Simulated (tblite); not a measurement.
**Sb₃H₃: frequency calculation**

The run: frequency calculation of Sb₃H₃ (cyclo-(SbH)3). Method and program: GFN2-xTB, R-SCC (tblite 0.8.0).

The geometry was optimised with GFN2-xTB.

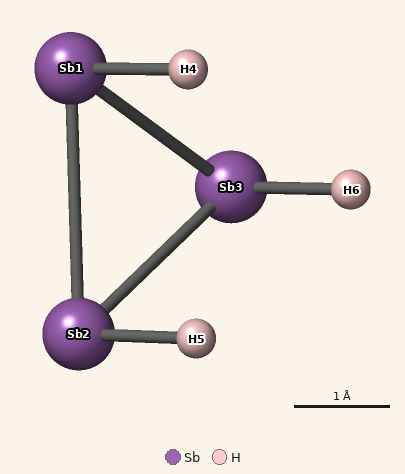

**Figure 1.** The structure as given in the input (ball-and-stick view, seen at a tilt; atoms are numbered from 1 in the order of the input). Sticks mark near contacts.

### Key numbers

- outcome: converged
- total energy: −8.202455 hartree
- basis functions: 30
- largest force: 0.001 eV/Å
- HOMO: −9.24 eV
- LUMO: −6.77 eV
- zero-point energy: 0.017801 hartree
- dipole moment: 2.01 D
- wavenumbers, lowest and highest: 147 and 1561 cm⁻¹
- hardware: 1 thread of Intel Xeon @ 2.50GHz (Skylake/Cascade Lake), 189 GiB of memory available, shared host
- wall time: 0.75 s
- peak memory: 0.07 GiB

### Input (xtb_job.py)
```python
"""GFN2-xTB harmonic vibrations"""
import json
import numpy as np
from tblite.interface import Calculator
from tblite.interface import symbols_to_numbers
from ase.data import atomic_masses

symbols = list(map(str, np.loadtxt("input.xyz", skiprows=2, usecols=0, dtype=str, ndmin=1)))
numbers = np.array(symbols_to_numbers(symbols))
positions = np.loadtxt("input.xyz", skiprows=2, usecols=(1, 2, 3), ndmin=2) / 0.52917721

xtb = Calculator("GFN2-xTB", numbers, positions, charge=0, uhf=0)
xtb.set("verbosity", 0)
xtb.set("accuracy", 0.01)
res = xtb.singlepoint()
h = 0.005  # bohr
n = positions.size
H, D = np.zeros((n, n)), np.zeros((n, 3))
for a in range(n):
    g, d = [], []
    for sign in (1, -1):
        x = positions.ravel().copy()
        x[a] += sign * h
        xtb.update(x.reshape(-1, 3))
        y = xtb.singlepoint()
        g.append(y.get('gradient').ravel())
        d.append(y.get('dipole'))
    H[a], D[a] = (g[0] - g[1]) / (2 * h), (d[0] - d[1]) / (2 * h)
mass = np.repeat(atomic_masses[numbers], 3)
H = (H + H.T) / 2 / np.sqrt(np.outer(mass, mass))
# project out translations and rotations
com = positions - atomic_masses[numbers] @ positions / atomic_masses[numbers].sum()
T = [np.tile(v, len(numbers)) for v in np.eye(3)] + [np.cross(com, v).ravel() for v in np.eye(3)]
U, sv, _ = np.linalg.svd((np.array(T) * np.sqrt(mass)).T)
Q = U[:, (sv > 1e-3 * sv.max()).sum():]
w, V = np.linalg.eigh(Q.T @ H @ Q)
freq = np.sign(w) * np.sqrt(np.abs(w)) * 5140.487
inten = (((Q @ V).T / np.sqrt(mass)) @ D) ** 2
inten = inten.sum(axis=1) * 974.88
print(f"E = {res.get('energy'):.8f} Eh, max gradient {np.abs(res.get('gradient')).max():.2e} Eh/bohr")
print("mode   frequency/cm^-1   IR/(km/mol)")
for i, (v, s) in enumerate(zip(freq, inten), 1):
    print(f"{i:4d} {v:14.2f} {s:14.3f}")
zpe = freq[freq > 0].sum() / 2 / 219474.63
print(f"imaginary modes: {(freq < -10).sum()}, zero-point energy {zpe:.6f} Eh = {zpe * 2625.4996:.4f} kJ/mol")
out = {k: np.asarray(res.get(k)).tolist() for k in ("energy", "gradient", "charges", "dipole", "orbital-energies", "orbital-occupations")}
out.update(symbols=symbols, positions=(positions * 0.529177210903).tolist(), frequencies=freq.tolist(), intensities=inten.tolist(), zpe=zpe)
json.dump(out, open("results.json", "w"))
```

### File input.xyz
```
6

Sb    -0.778264    -0.683010    -1.504655
Sb    -1.248474     1.246295     0.472393
Sb    -0.394567    -1.322452     1.196521
H      0.836272    -0.182359    -1.634327
H      0.360028     1.771787     0.368039
H      1.225005    -0.830260     1.102020
```

Launched with:
```bash
python xtb_job.py
```

### The program's output
```
E = -8.20245494 Eh, max gradient 1.66e-05 Eh/bohr
mode   frequency/cm^-1   IR/(km/mol)
   1         147.38          1.531
   2         147.40          1.530
   3         199.61          0.401
   4         398.15         22.134
   5         398.22         22.249
   6         445.66          0.000
   7         520.53        102.602
   8         520.58        102.574
   9         524.52         12.101
  10        1474.94         92.956
  11        1475.07         92.882
  12        1561.46       2811.171
imaginary modes: 0, zero-point energy 0.017801 Eh = 46.7353 kJ/mol
```

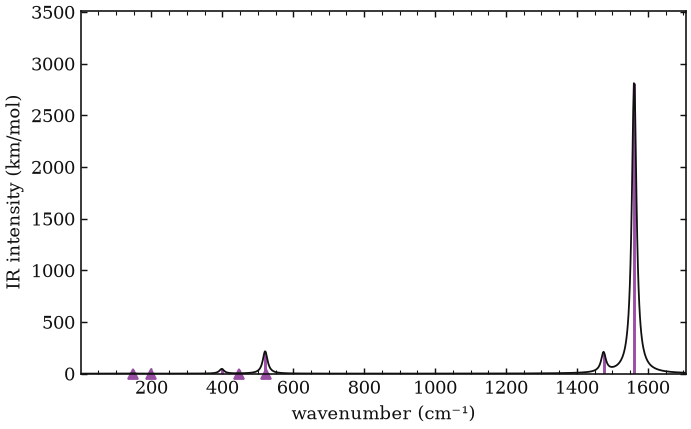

**Figure 2.** Harmonic infrared spectrum, unscaled: sticks (degenerate modes added up, dark ones marked on the axis) with a Lorentzian envelope of 16 cm⁻¹ full width, scaled to the tallest stick. 12 modes from 147 to 1561 cm⁻¹, none imaginary. The strongest line is at 1561 cm⁻¹ (2811 km/mol). All modes, in cm⁻¹ (km/mol): 147 (1.5), 147 (1.5), 200 (0.4), 398 (22), 398 (22), 446 (0.0), 521 (103), 521 (103), 525 (12.1), 1475 (93), 1475 (93), 1561 (2811).

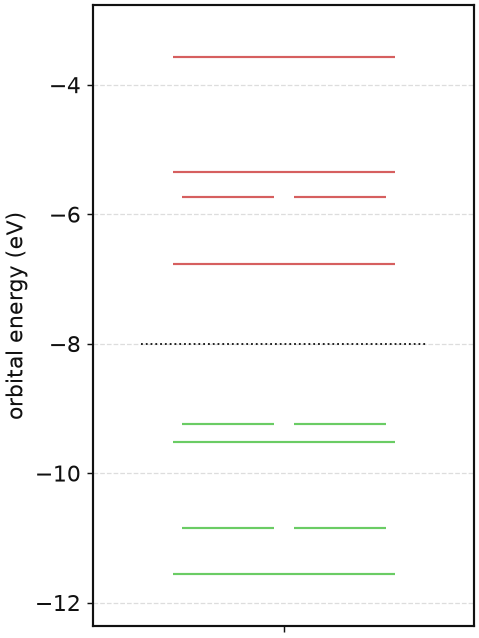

**Figure 3.** Orbital energies near the frontier; the dotted line parts filled from empty levels, and levels within 0.02 eV of each other stand side by side. Highest filled −9.24 eV, lowest empty −6.77 eV, 2.47 eV apart.

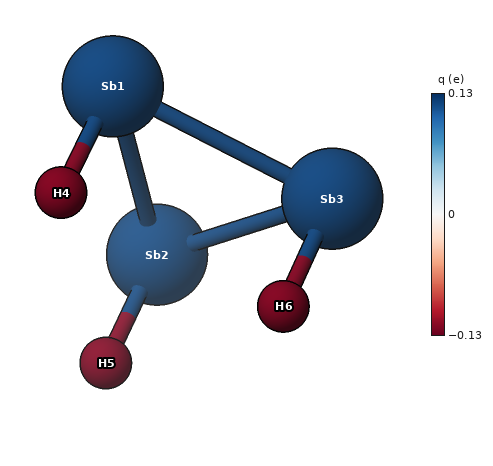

**Figure 4.** Mulliken charges, as the colour of each atom (ball-and-stick view, seen at a tilt; atoms are numbered from 1 in the order of the input). By element: Sb +0.12 and H −0.12 e.
